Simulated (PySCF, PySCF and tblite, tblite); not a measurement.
# C5H5FNO3−: a path driven as rotation about a bond, and NMR exchange

How fast is rotation about a bond in C5H5FNO3− (`N#C[C@H](F)CCOC(=O)[O-]`), and when do the exchanging lines merge?

Programs: PySCF 2.14.0 with density-fitted response routines of our own, and tblite 0.8.0. All values are computed, except where a source is named. Atoms count from 0 throughout.

## (1) The starting structure

15 atoms, charge -1, multiplicity 1; geometry from: force field or distance geometry start.

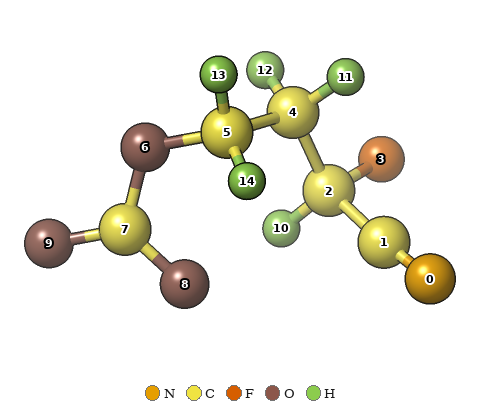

The starting geometry (nitrogen amber, carbon yellow, fluorine orange, oxygen brown, hydrogen green), atoms numbered.

## (2) GFN2-xTB relaxation, start minimum

Job settings and geometry (Å):

```
{"job": {"xc": "GFN2-xTB", "basis": "xTB", "kind": "relax"}, "charge": -1, "multiplicity": 1}
N     -2.881200    -0.744100    -1.223200
C     -2.033900    -0.744900    -0.448400
C     -1.001900    -0.707700     0.630100
F     -1.671800    -0.922600     1.807900
C     -0.375800     0.675100     0.764300
C      0.512300     1.089100    -0.411600
O      1.809500     0.513100    -0.303700
C      2.001200    -0.632200    -0.981500
O      0.973900    -1.226400    -1.438200
O      3.187900    -1.025800    -1.057500
H     -0.281400    -1.508300     0.542000
H     -1.176200     1.419000     0.875800
H      0.199800     0.702000     1.698400
H      0.683500     2.170900    -0.332100
H      0.049700     0.950900    -1.389700
```

Started as:

```sh
$ OMP_NUM_THREADS=1 python ens_run.py task.json out
```

One launch serves the whole session.

The log of the run:

```text
step      E/eV     max force
  0    -906.94410    4.332
  1    -907.21375    1.091
  2    -907.25998    0.824
  3    -907.26974    2.633
  4    -907.30619    0.450
  5    -907.31573    0.317
  6    -907.32434    0.215
  7    -907.32628    0.340
  8    -907.32904    0.144
  9    -907.33278    0.207
 10    -907.33840    0.269
 11    -907.34289    0.202
 12    -907.34735    0.158
 13    -907.35069    0.161
 14    -907.35368    0.189
 15    -907.35622    0.140
 16    -907.35839    0.102
 17    -907.36035    0.099
 18    -907.36205    0.109
 19    -907.36320    0.086
 20    -907.36388    0.066
 21    -907.36440    0.066
 22    -907.36497    0.069
 23    -907.36559    0.066
 24    -907.36613    0.059
 25    -907.36655    0.049
 26    -907.36688    0.051
 27    -907.36722    0.057
 28    -907.36759    0.062
 29    -907.36797    0.063
 30    -907.36833    0.047
 31    -907.36865    0.051
 32    -907.36901    0.057
 33    -907.36949    0.073
 34    -907.37009    0.083
 35    -907.37066    0.071
 36    -907.37104    0.055
 37    -907.37126    0.030
 38    -907.37146    0.047
 39    -907.37176    0.057
 40    -907.37218    0.069
 41    -907.37269    0.065
 42    -907.37324    0.063
 43    -907.37388    0.064
 44    -907.37466    0.077
 45    -907.37561    0.114
 46    -907.37672    0.119
 47    -907.37802    0.104
 48    -907.37957    0.111
 49    -907.38129    0.096
 50    -907.38277    0.099
 51    -907.38371    0.070
 52    -907.38425    0.116
 53    -907.38435    0.147
 54    -907.38517    0.053
 55    -907.38546    0.047
 56    -907.38578    0.047
 57    -907.38595    0.051
 58    -907.38627    0.052
 59    -907.38665    0.049
 60    -907.38729    0.074
 61    -907.38806    0.078
 62    -907.38883    0.094
 63    -907.38944    0.086
 64    -907.38988    0.076
 65    -907.39024    0.060
 66    -907.39056    0.054
 67    -907.39076    0.032
 68    -907.39086    0.043
 69    -907.39092    0.047
 70    -907.39101    0.031
 71    -907.39116    0.064
 72    -907.39126    0.049
 73    -907.39132    0.026
 74    -907.39136    0.017
 75    -907.39142    0.033
 76    -907.39146    0.024
 77    -907.39150    0.015
 78    -907.39152    0.014
 79    -907.39155    0.023
 80    -907.39158    0.022
 81    -907.39161    0.017
 82    -907.39164    0.020
 83    -907.39168    0.030
 84    -907.39174    0.038
 85    -907.39180    0.030
 86    -907.39184    0.014
 87    -907.39186    0.012
 88    -907.39187    0.017
 89    -907.39189    0.016
 90    -907.39191    0.010
 91    -907.39192    0.009
 92    -907.39193    0.009
 93    -907.39194    0.010
 94    -907.39196    0.008
 95    -907.39197    0.008
 96    -907.39198    0.008
 97    -907.39198    0.008
 98    -907.39199    0.008
 99    -907.39200    0.007
100    -907.39202    0.011
101    -907.39203    0.013
102    -907.39205    0.011
103    -907.39206    0.009
104    -907.39208    0.009
105    -907.39210    0.017
106    -907.39213    0.020
107    -907.39216    0.016
108    -907.39219    0.013
109    -907.39221    0.016
110    -907.39224    0.016
111    -907.39226    0.015
112    -907.39228    0.008
113    -907.39228    0.006
114    -907.39229    0.007
115    -907.39229    0.005
116    -907.39229    0.002
```

Hardware: 1 thread of Arm Neoverse V2, shared host.

Gain 0.448 eV; displacement 0.27 Å root mean square.

## (3) Relaxed scan, rotation

Job settings and geometry (Å):

```
{"job": {"xc": "GFN2-xTB", "basis": "xTB", "coordinate": [["t", [8, 7, 6, 5], 0.5], ["t", [9, 7, 6, 5], 0.5]], "kind": "drive"}, "charge": -1, "multiplicity": 1}
N     -3.114090    -0.442109    -1.006949
C     -2.188207    -0.561282    -0.343879
C     -1.038047    -0.680782     0.520727
F     -1.450400    -1.239672     1.731823
C     -0.388234     0.684713     0.752248
C      0.483776     1.084827    -0.455973
O      1.795212     0.640259    -0.352522
C      2.108172    -0.719686    -0.843198
O      1.139298    -1.384433    -1.196032
O      3.295818    -0.952023    -0.804660
H     -0.295519    -1.357754     0.052207
H     -1.155714     1.442087     0.938334
H      0.255086     0.610393     1.631500
H      0.531485     2.180628    -0.513406
H      0.016950     0.702824    -1.377549
```

The log of the run:

```text
point  coordinate     E/eV
  0     98.700     -907.37560
  1    113.500     -907.32911
  2    128.400     -907.26095
  3    143.400     -907.18623
  4    158.500     -907.12234
  5    173.700     -907.07737
  6    188.800     -907.04919
  7    204.000     -907.03775
  8    219.200     -907.04530
  9    234.200     -907.28313
 10    249.300     -907.33166
 11    264.100     -907.35180
```

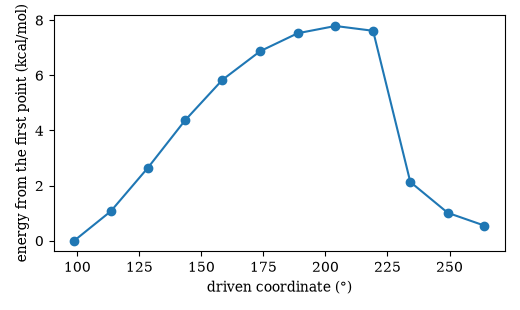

Energy along the scan.

## (4) Nudged elastic band, leg 1

Changed since step 3:

```diff
@@ -1,2 +1,2 @@
-{"job": {"xc": "GFN2-xTB", "basis": "xTB", "coordinate": [["t", [8, 7, 6, 5], 0.5], ["t", [9, 7, 6, 5], 0.5]], "kind": "drive"}, "charge": -1, "multiplicity": 1}
+{"job": {"xc": "GFN2-xTB", "basis": "xTB", "kind": "neb"}, "charge": -1, "multiplicity": 1}
 N     -3.114090    -0.442109    -1.006949
```

The log of the run:

```text
image   E - E0 / eV
  0       0.0000
  1       0.1416
  2       0.3426
  3       0.2839
  4       0.1058
  5       0.0573
  6       0.0384
```

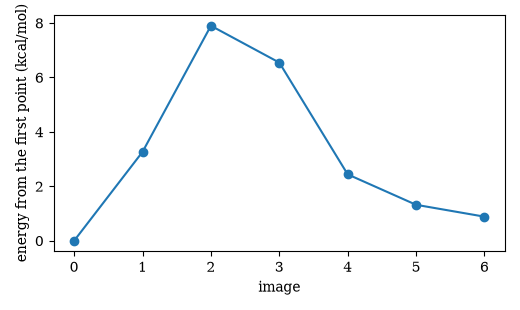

Energy along the band.

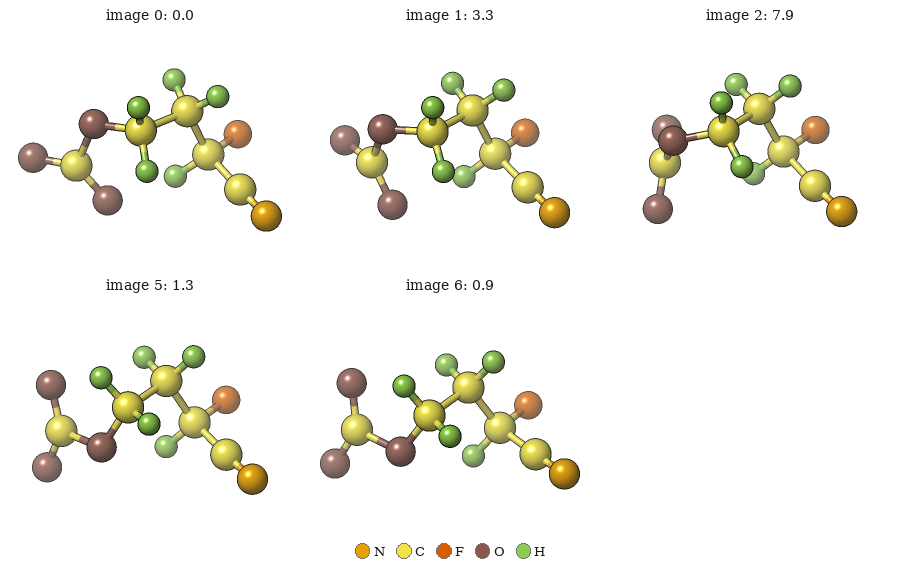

Images along the band, with energies in kcal/mol.

## (5) Saddle search, leg 1

Job settings and geometry (Å):

```
{"job": {"xc": "GFN2-xTB", "basis": "xTB", "kind": "saddle"}, "charge": -1, "multiplicity": 1}
N     -2.994167    -0.412131    -0.900755
C     -2.052843    -0.552787    -0.265595
C     -0.903161    -0.719143     0.601031
F     -1.366083    -1.212521     1.820693
C     -0.173401     0.605515     0.815680
C      0.354726     1.184008    -0.514618
O      1.595359     0.732438    -0.915248
C      1.903362    -0.748994    -0.681526
O      1.765217    -1.428786    -1.673776
O      2.234334    -0.985175     0.463765
H     -0.225095    -1.476274     0.187612
H     -0.859145     1.316887     1.284624
H      0.677200     0.416729     1.473338
H      0.453574     2.274821    -0.395370
H     -0.409877     1.005414    -1.299854
```

The log of the run:

```text
step      E/eV     max force
  0    -907.04968   0.0580
  1    -907.04562   0.2903
  2    -907.04662   0.1007
  3    -907.04414   0.0374
  4    -907.04414   0.1373
  5    -907.04364   0.0342
  6    -907.04318   0.0396
  7    -907.04279   0.0710
  8    -907.04255   0.0901
  9    -907.04255   0.0998
 10    -907.04284   0.1048
 11    -907.04342   0.0779
 12    -907.04526   0.1274
 13    -907.04795   0.1720
 14    -907.05090   0.1886
 15    -907.05364   0.2218
 16    -907.05689   0.1759
 17    -907.06186   0.2504
 18    -907.06702   0.3208
 19    -907.07403   0.3893
 20    -907.08357   0.4088
 21    -907.09599   0.2981
 22    -907.11028   0.5469
 23    -907.10351   0.1371
 24    -907.11250   0.2088
 25    -907.11967   0.1711
 26    -907.12526   0.2006
 27    -907.13045   0.3252
 28    -907.13498   0.3564
 29    -907.13876   0.2525
 30    -907.13996   0.1955
 31    -907.14110   0.0674
 32    -907.14125   0.0562
 33    -907.14131   0.0116
 34    -907.14131   0.0065
 35    -907.14131   0.0028
lowest wavenumbers (cm-1): -101.5 41.0 71.0 131.7 144.7 217.9
```

Point group C1; 1 imaginary mode, 102i cm⁻¹, carried by O6, O9. It was not shown to link both ends.

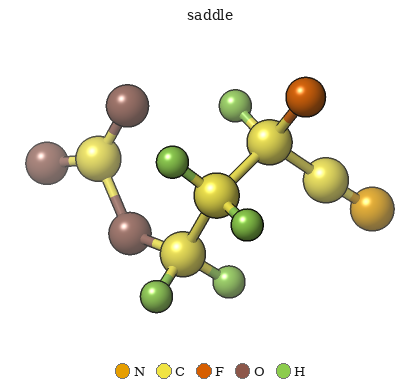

The saddle point.

## (6) Saddle search, leg 1

Job settings and geometry (Å):

```
{"job": {"xc": "GFN2-xTB", "basis": "xTB", "kind": "saddle"}, "charge": -1, "multiplicity": 1}
N     -3.007904    -0.413670    -0.884958
C     -2.064187    -0.551144    -0.252651
C     -0.909885    -0.718029     0.606956
F     -1.368597    -1.204420     1.830410
C     -0.170854     0.601054     0.818337
C      0.339113     1.187108    -0.512301
O      1.526318     0.682897    -1.008804
C      1.922005    -0.757359    -0.701995
O      1.947409    -1.451380    -1.692785
O      2.159853    -0.959728     0.473971
H     -0.236295    -1.477966     0.191655
H     -0.851172     1.313591     1.292641
H      0.681841     0.405018     1.470666
H      0.498886     2.267692    -0.362377
H     -0.466530     1.076335    -1.268767
```

The log of the run:

```text
step      E/eV     max force
  0    -907.03775   0.0270
  1    -907.04153   0.2710
  2    -907.03819   0.0198
  3    -907.04040   0.0650
  4    -907.03920   0.0192
  5    -907.04061   0.0232
  6    -907.04239   0.0336
  7    -907.04441   0.0713
  8    -907.04318   0.0273
  9    -907.04439   0.0335
 10    -907.04547   0.0414
 11    -907.04672   0.0367
 12    -907.04884   0.0504
 13    -907.05071   0.0645
 14    -907.05235   0.0679
 15    -907.05423   0.0639
 16    -907.05820   0.0683
 17    -907.06246   0.0885
 18    -907.06589   0.1230
 19    -907.06866   0.1447
 20    -907.07124   0.1525
 21    -907.07433   0.1193
 22    -907.07996   0.1577
 23    -907.08636   0.1869
 24    -907.09206   0.2251
 25    -907.10090   0.2430
 26    -907.11039   0.1295
 27    -907.12049   0.3351
 28    -907.11319   0.0985
 29    -907.11692   0.1158
 30    -907.12036   0.1315
 31    -907.12349   0.1100
 32    -907.12824   0.1744
 33    -907.13294   0.2239
 34    -907.13726   0.1961
 35    -907.13970   0.3117
 36    -907.14098   0.0535
 37    -907.14122   0.0680
 38    -907.14129   0.0161
 39    -907.14129   0.0298
 40    -907.14131   0.0064
 41    -907.14131   0.0000
lowest wavenumbers (cm-1): -101.5 40.8 71.0 131.7 144.8 217.9
```

Hardware: 1 thread of Arm Neoverse V2, shared host.

Point group C1; 1 imaginary mode, 102i cm⁻¹, carried by O6, O9. It was not shown to link both ends.

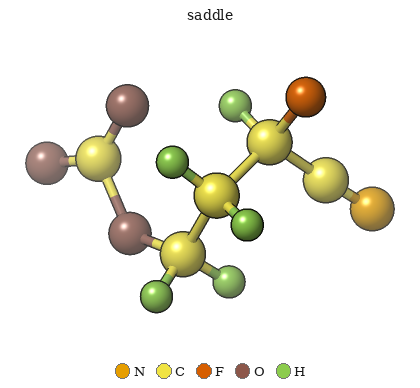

The saddle point.

## (7) Shieldings, start: PBE0/pcSseg-1

Job settings and geometry (Å):

```
{"job": {"kind": "nmr", "xc": "PBE0", "basis": "pcSseg-1", "pop": false}, "charge": -1, "multiplicity": 1}
N     -3.114090    -0.442109    -1.006949
C     -2.188207    -0.561282    -0.343879
C     -1.038047    -0.680782     0.520727
F     -1.450400    -1.239672     1.731823
C     -0.388234     0.684713     0.752248
C      0.483776     1.084827    -0.455973
O      1.795212     0.640259    -0.352522
C      2.108172    -0.719686    -0.843198
O      1.139298    -1.384433    -1.196032
O      3.295818    -0.952023    -0.804660
H     -0.295519    -1.357754     0.052207
H     -1.155714     1.442087     0.938334
H      0.255086     0.610393     1.631500
H      0.531485     2.180628    -0.513406
H      0.016950     0.702824    -1.377549
```

The log of the run:

```text
coarse grid: 13936 points
cycle   1  E = -572.8102043809  dE =  1.610e+00  |g| = 1.262e+00  |ddm| = 3.546e+00
cycle   2  E = -572.3437550551  dE =  4.664e-01  |g| = 2.038e+00  |ddm| = 2.440e+00
cycle   3  E = -573.0770392127  dE = -7.333e-01  |g| = 3.123e-01  |ddm| = 1.664e+00
cycle   4  E = -573.0948741844  dE = -1.783e-02  |g| = 1.242e-01  |ddm| = 2.701e-01
cycle   5  E = -573.0977062471  dE = -2.832e-03  |g| = 3.808e-02  |ddm| = 9.207e-02
cycle   6  E = -573.0979777217  dE = -2.715e-04  |g| = 1.183e-02  |ddm| = 3.246e-02
cycle   7  E = -573.0980018947  dE = -2.417e-05  |g| = 3.465e-03  |ddm| = 9.280e-03
cycle   8  E = -573.0980039847  dE = -2.090e-06  |g| = 1.014e-03  |ddm| = 2.634e-03
final grid: 139120 points
cycle   9  E = -573.1958419732  dE = -3.959e-05  |g| = 1.349e-02  |ddm| = 3.187e-02
cycle  10  E = -573.1958081210  dE =  3.385e-05  |g| = 1.952e-02  |ddm| = 1.997e-02
cycle  11  E = -573.1958742901  dE = -6.617e-05  |g| = 9.799e-04  |ddm| = 1.184e-02
cycle  12  E = -573.1958744263  dE = -1.362e-07  |g| = 4.930e-04  |ddm| = 1.010e-03
cycle  13  E = -573.1958744642  dE = -3.790e-08  |g| = 2.109e-04  |ddm| = 4.015e-04
cycle  14  E = -573.1958744732  dE = -9.018e-09  |g| = 5.666e-05  |ddm| = 1.624e-04
cycle  15  E = -573.1958744738  dE = -5.666e-10  |g| = 1.989e-05  |ddm| = 5.010e-05
converged SCF energy = -573.1958744738

GIAO shielding tensors (ppm)
atom      isotropic    diamagn.    paramagn.     s11        s22        s33       span
  0 N      -30.399     340.799    -371.198   -198.635   -161.183    268.621    467.256
  1 C       58.544     261.309    -202.765    -64.162    -53.744    293.538    357.700
  2 C      103.657     245.828    -142.171     59.834     90.065    161.071    101.237
  3 F      391.344     470.671     -79.327    328.645    405.560    439.825    111.180
  4 C      139.390     248.893    -109.503    119.961    139.469    158.740     38.778
  5 C      127.709     244.762    -117.054     99.169    118.384    165.572     66.403
  6 O      153.668     400.822    -247.154     52.052    162.923    246.028    193.976
  7 C       30.621     244.216    -213.596    -65.163     33.410    123.615    188.778
  8 O      118.504     405.563    -287.060      9.479     80.247    265.785    256.306
  9 O       84.217     399.303    -315.086    -43.471     38.000    258.122    301.593
 10 H       22.480      27.421      -4.941     15.569     19.427     32.444     16.875
 11 H       29.831      31.390      -1.559     26.200     29.479     33.815      7.615
 12 H       29.771      31.253      -1.482     26.665     29.098     33.550      6.884
 13 H       28.212      30.174      -1.962     22.103     28.780     33.753     11.650
 14 H       27.414      31.290      -3.875     24.386     28.173     29.684      5.298
```

It took 23 s on 1 thread of Arm Neoverse V2, shared host; peak memory 0.86 GiB.

This run: HOMO -2.28 eV, LUMO 3.29 eV.

(Continued in part 2 of 2.)
